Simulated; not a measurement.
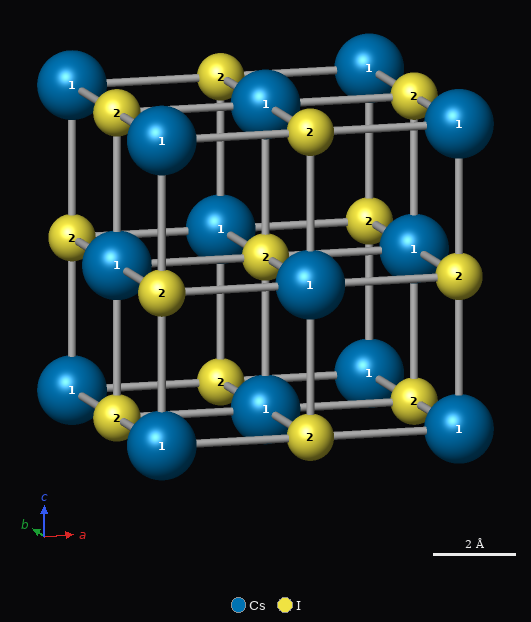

Fig. 1: The structure as given in the input (ball-and-stick view of the cell 4 times as large as that of the calculation, set on its symmetry axes, seen slightly off an axis; atoms are numbered from 1 in the order of the input). Near neighbours in the crystal (not all of them lie inside the picture): Cs has 6 I at 3.80 Å; I has 6 Cs at 3.80 Å.

**Run report: CsI, single-point calculation**

The run: single-point calculation of CsI (Fm-3m, 2 atoms in the cell). Method and program: DFT PBE+D3(BJ), scalar-relativistic, plane waves, PAW, no spin polarisation.

It belongs to a series of runs on one base structure; here: volume × 0.950 of the coarse rest volume. Figures and captions count atoms from 1; the log counts them from 0 in places.

Input:
```yaml
crystal:
  lattice:
    - [0.0, 3.8044, 3.8044]
    - [3.8044, 0.0, 3.8044]
    - [3.8044, 3.8044, 0.0]
  atoms:
    - { symbol: Cs, position: [0.0, 0.0, 0.0] }
    - { symbol: I, position: [0.5, 0.5, 0.5] }
basis:
  ecutwfc: 420
kpoints:
  mp_grid: { grid: [6, 6, 6] }
hamiltonian:
  xc: pbe
  dispersion: d3bj
scf:
  occupations: { method: gaussian, width: 0.02 }
output:
  forces: true
  stress: true
  eigenvalues: true
```

Run on 1 thread of Intel Xeon @ 2.50GHz (Skylake/Cascade Lake), 189 GiB of memory available, shared host.

Command:
```bash
dft run input.yaml --threads 1 --pin off --max-ram 2560MiB --backend cpu --events-out ev --progress --plain --runs-dir out
```

Log:
```
Engine: dft, x86_64-unknown-linux-gnu
Pseudopotentials: kind: paw
Pseudopotential: Cs, paw, valence charge 9, recommended cutoff 420 eV (normal), Cs.paw
Pseudopotential: I, paw, valence charge 17, recommended cutoff 420 eV (normal), I.paw
Functional definition: PBE
  parameter kappa = 0.804
  parameter beta = 0.06672455060314922
  exchange = pbe_x(kappa = kappa, mu = beta*pi^2/3)
  correlation = pbe_c(beta = beta)
Crystal: 2 atoms, lattice volume = 110.126 Å³
Basis set: ecut = 420 eV, 2109 PW (Γ), exchange–correlation on 72×72×72 points (8 copies of the dense FFT grid, shifted against one another)
Bands: 17, of which v1, the nominal top of the filled ones, is band 13 counted from 1 (12 counted from 0)
Symmetry: 48 space group operations
Space group: Fm-3m (ITA 225), of the structure as read, at distance tolerance 4.8e-5 Å
k-points: 16 of 216
Non-local potential: Cs, projectors of the file, l = 0: 3, l = 1: 2, l = 2: 2, l = 3: 2
Non-local potential: I, projectors of the file, l = 0: 2, l = 1: 2, l = 2: 2, l = 3: 2
PAW form: soft (Blöchl's): semilocal exchange-correlation on the pseudo side does not see the compensation charge
PAW one-centre angular grid: Cs, 194 points (default); XC on 64 Gauss nodes
PAW one-centre angular grid: I, 590 points (default); XC on 64 Gauss nodes
Initial density: superposition of atomic densities (neutral atoms: chi_scale 0, normalization atom), corrected by the library's trained network
Initial wavefunctions: pseudopotential atomic-orbital guess
Functional: x = pbe(κ = 0.804, μ = 0.2195149727645171), c = pbe(β = 0.06672455060314922)
SCF iter   1: F=—  HF=-13187.184827 eV  |F-HF|=—  |Δ(HF+E_count)|=         —  Δρ=2.35e-4  dr2=6.53e-5  ethr=1.77e-3  ⟨swp⟩=8.3  Hψ=1642  notcnv=0
preconditioner: auto → none  [insulator: Δε(μ)=4.080 eV  Ē_g=10.849 eV  σ=0.020 eV  W_gap=1.00  n_scr=14 (ndim 8)  ℏωp=13.2 eV  f_vac=0.157  D(μ)=0.00/eV (n_scr^D=0)  ε∞_Penn≈2.5]
SCF iter   2: F=—  HF=-13187.185357 eV  |F-HF|=—  |Δ(HF+E_count)|=   5.30e-4  Δρ=1.36e-4  dr2=3.22e-5  ethr=2.51e-7  ⟨swp⟩=3.1  Hψ=790  notcnv=0
SCF iter   3: F=—  HF=-13187.185418 eV  |F-HF|=—  |Δ(HF+E_count)|=   6.11e-5  Δρ=7.70e-5  dr2=1.18e-5  ethr=1.24e-7  ⟨swp⟩=3.1  Hψ=597  notcnv=0
SCF iter   4: F=—  HF=-13187.185418 eV  |F-HF|=—  |Δ(HF+E_count)|=   6.53e-7  Δρ=1.64e-5  dr2=4.77e-7  ethr=4.53e-8  ⟨swp⟩=2.1  Hψ=395  notcnv=0
iter 5 did not close the SCF: its close was put off for the readings that it lacked (scf_convergence_deferred on its scf_iter line)
SCF iter   5: F=-13187.185418 eV  HF=-13187.185418 eV  |F-HF|=9.40e-9  |Δ(HF+E_count)|=   2.57e-7  Δρ=3.04e-6  dr2=1.42e-8  ethr=1.84e-9  ⟨swp⟩=2.0  Hψ=383  notcnv=0
SCF iter   6: F=-13187.185418 eV  HF=-13187.185418 eV  |F-HF|=7.39e-10  |Δ(HF+E_count)|=   5.68e-9  Δρ=9.00e-7  dr2=2.26e-9  ethr=5.47e-11  ⟨swp⟩=3.6  Hψ=1284  notcnv=0
SCF 1 converged in 6 iterations: F = -13187.185418 eV  dr2 = 2.26e-9
  greatest PAW one-centre occupation: 0.999 electrons in one spin orbital (limit 2), on the I atom at site 1 (counted from 0), in its partial waves of l = 2
```

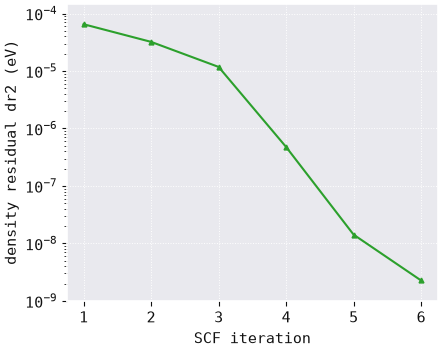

Fig. 2: Convergence of the self-consistent field: density residual dr2 against the SCF iteration. The residual falls at every step.

```
SCF converged after 6 iterations
Free energy (F): -13187.185418 eV
Harris-Foulkes:  -13187.185418 eV  (|F-HF|=7.39e-10)
Internal energy: -13187.185418 eV  (E = F + TS)
E sigma→0 (E₀):  -13187.185418 eV
Fermi energy:    4.385727 eV
--- Per-component energies (eV) ---
  E_band       = -466.732605
  E_kinetic    = 332.046522
  E_local      = -2658.368284  (includes V_loc(G=0)·N_el)
  E_nonlocal   = -59.941561
  E_hartree    = 1307.157670
  E_xc         = -303.077197
  E_vxc        = -255.942024  (∫ρ·V_xc dr)
  E_paw        = -9883.851272  (= ΣΔE_a)
  E_vpaw       = -438.840498  (= ΣTr[D̂ρ^β])
  E_aug_tail   = -0.000006  (compensation charges beyond the density's cutoff)
  E_ewald      = -1920.751267
  E_disp       = -0.400023  (pairwise vdW)
  E_smearing   = -0.000000  (= −TS)
  E_closure    = 0.000000  (closes the sum)
  Σ components = -13187.185418   (vs F -13187.185418, Δ=0.00e0)
--- Forces (eV/Å), atoms counted from 1 ---
  atom   1  Cs    -0.00000000    -0.00000000    -0.00000000
  atom   2  I      0.00000000    -0.00000000    -0.00000000
  max |Σ_I F_I| component: 5.83e-29 eV/Å
--- Stress (GPa, compression-positive) ---
        0.394415      -0.000000      -0.000000
        0.000000       0.394415       0.000000
       -0.000000       0.000000       0.394415
  P = ⅓ Tr σ = 0.3944 GPa (3.944 kbar)
--- Band table (eV; the first three rows and the last of 16) ---
  k-point 0: bands = ["-40.2262", "-40.2262", "-40.2240", "-40.2240", "-40.2240", "-17.4457", "-7.9059", "-4.2581", "-4.2581", "-4.2581", "2.3479", "2.3479", "2.3479", "6.4235", "8.0168", "8.0168", "8.0168"]
  k-point 1: bands = ["-40.2262", "-40.2262", "-40.2240", "-40.2240", "-40.2240", "-17.4428", "-7.9211", "-4.2587", "-4.2587", "-4.2412", "2.0785", "2.2399", "2.2399", "6.9932", "7.9958", "8.2903", "8.2903"]
  k-point 2: bands = ["-40.2262", "-40.2262", "-40.2240", "-40.2240", "-40.2240", "-17.4370", "-7.9511", "-4.2597", "-4.2597", "-4.2076", "1.6474", "2.0428", "2.0428", "7.9379", "8.4573", "9.0585", "9.0585"]
  k-point 15: bands = ["-40.2262", "-40.2262", "-40.2240", "-40.2240", "-40.2240", "-17.4308", "-7.8930", "-4.4441", "-4.3787", "-4.2582", "1.9529", "2.0942", "2.1866", "7.3764", "8.9530", "9.0158", "9.6210"]
```

Results in brief:

```tsv
quantity	value
outcome	converged
space group (tolerance 0.01 Å)	Fm-3m (225)
electrons treated	26
free energy	−13187.1854 eV
Fermi energy	4.386 eV
gap on the k-point mesh	4.08 eV
pressure	0.39 GPa
largest force (length of the vector)	under 0.001 eV/Å
wall time	7.4 s (CPU time 4.6 s; the host was busy)
peak memory	0.38 GiB
```
